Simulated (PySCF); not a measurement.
# Run report: Se⁶⁺, atomic calculation

Se⁶⁺, configuration 1s2 2s2 2p6 3s2 3p6 3d10, multiplicity 1. Computed at this level: unrestricted PW91, even-tempered 21s14p10d5f4g, spin-free X2C-1e, Gaussian nucleus (PySCF).

## Input
```python
from pyscf import gto, scf, dft, mp, cc
mol = gto.M(atom="Se 0 0 0", charge=6, spin=0, symmetry="D2h",
            basis=gto.etbs([(0, 21, 0.25, 2.5), (1, 14, 0.33, 2.5), (2, 10, 0.33, 2.5), (3, 5, 3.3, 2.7), (4, 4, 5, 2.7)]),
            nucmod="G")
mf = dft.UKS(mol, xc="PW91,PW91").sfx2c1e()
mf.irrep_nelec = {'Ag': (5, 5), 'B1g': (1, 1), 'B2g': (1, 1), 'B3g': (1, 1), 'B1u': (2, 2), 'B2u': (2, 2), 'B3u': (2, 2)}
mf.kernel()
```

The script is an equivalent of what the driver set up; the driver started from orbitals of its own, so the log can be shorter than this script's would be, and it computed the properties (radii, ⟨L²⟩, response) afterwards. It held the occupations shell by shell, which the script's counts by irreducible representation don't always enforce.

The run was one of a batch that the task file lists, launched with:
```bash
OMP_NUM_THREADS=1 python <driver script> TASK.json OUT
```

## The program's output (extracts)
```
damping factor = 0
level_shift factor = 0
DIIS = <class 'pyscf.scf.diis.CDIIS'>
diis_start_cycle = 1
diis_space = 10
diis_damp = 0
SCF conv_tol = 1e-09
SCF conv_tol_grad = None
number electrons alpha = 14  beta = 14
XC functionals = PW91,PW91
    J. P. Perdew. In P. Ziesche and H. Eschrig, editors, Proceedings of the 75. WE-Heraeus-Seminar and 21st Annual International Symposium on Electronic Structure of Solids, 11. Berlin, 1991. Akademie Verlag.
    J. P. Perdew, J. A. Chevary, S. H. Vosko, K. A. Jackson, M. R. Pederson, D. J. Singh, and C. Fiolhais.,  Phys. Rev. B 46, 6671 (1992)
    J. P. Perdew, J. A. Chevary, S. H. Vosko, K. A. Jackson, M. R. Pederson, D. J. Singh, and C. Fiolhais.,  Phys. Rev. B 48, 4978 (1993)
    J. P. Perdew. In P. Ziesche and H. Eschrig, editors, Proceedings of the 75. WE-Heraeus-Seminar and 21st Annual International Symposium on Electronic Structure of Solids, 11. Berlin, 1991. Akademie Verlag.
    J. P. Perdew, J. A. Chevary, S. H. Vosko, K. A. Jackson, M. R. Pederson, D. J. Singh, and C. Fiolhais.,  Phys. Rev. B 46, 6671 (1992)
    J. P. Perdew, J. A. Chevary, S. H. Vosko, K. A. Jackson, M. R. Pederson, D. J. Singh, and C. Fiolhais.,  Phys. Rev. B 48, 4978 (1993)
cycle= 1 E= -2420.63155545591  delta_E= -0.0214  |g|= 0.0668  |ddm|= 0.075
cycle= 2 E= -2420.63163506094  delta_E= -7.96e-05  |g|= 0.072  |ddm|= 0.0162
cycle= 3 E= -2420.63197352969  delta_E= -0.000338  |g|= 0.00396  |ddm|= 0.00661
cycle= 4 E= -2420.63197412861  delta_E= -5.99e-07  |g|= 0.000197  |ddm|= 0.000393
cycle= 5 E= -2420.63197413072  delta_E= -2.11e-09  |g|= 2.34e-06  |ddm|= 1.98e-05
cycle= 6 E= -2420.63197413072  delta_E= 9.09e-13  |g|= 5.98e-08  |ddm|= 2.7e-07
converged SCF energy = -2420.63197413072  <S^2> = -3.907985e-14  2S+1 = 1
```

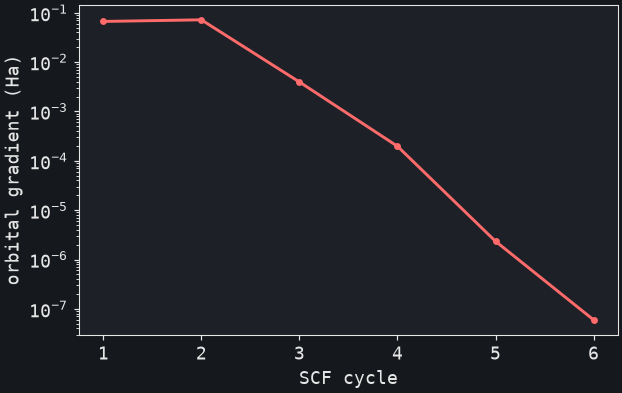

*Convergence: orbital gradient against the SCF cycle.*

The residual falls almost steadily, with no more than small rises or pauses. It goes from 0.067 to 6.0×10⁻⁸ in 6 steps.

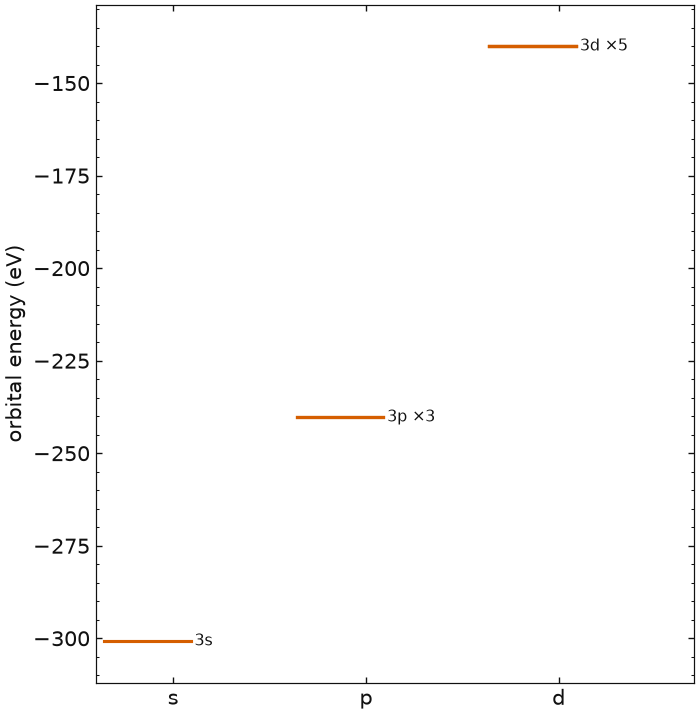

*Orbital energies of the mean field, from the top down to −300.8 eV, by angular momentum; ×n counts the orbitals under one label.*

The highest filled orbital is 3d at −140.0 eV, the lowest empty one s at −90.1 eV.

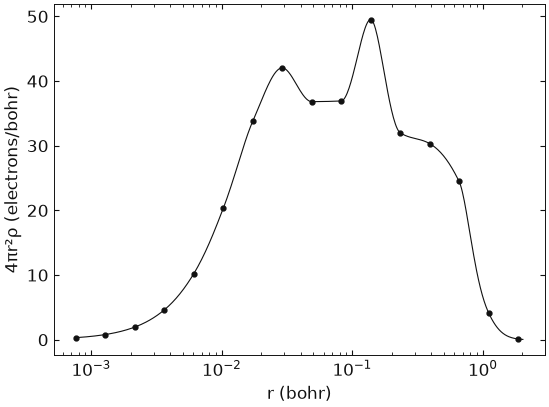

*Spherically averaged radial density 4πr²ρ of the mean field; markers are the stored points, which are sparse, and the line is a monotone interpolation between them.*

The largest stored value is 49.5 electrons/bohr at r = 0.14 bohr. Root-mean-square radii of the shells: 1s 0.0508, 2p 0.189, 2s 0.213, 3s 0.614, 3p 0.635, 3d 0.682 bohr.

## Summary

```
      quantity                      value
       outcome                  converged
  total energy         −2420.6320 hartree
SCF iterations                          6
      hardware  1 CPU thread, shared host
      CPU time    3.9 s (integrals apart)
```
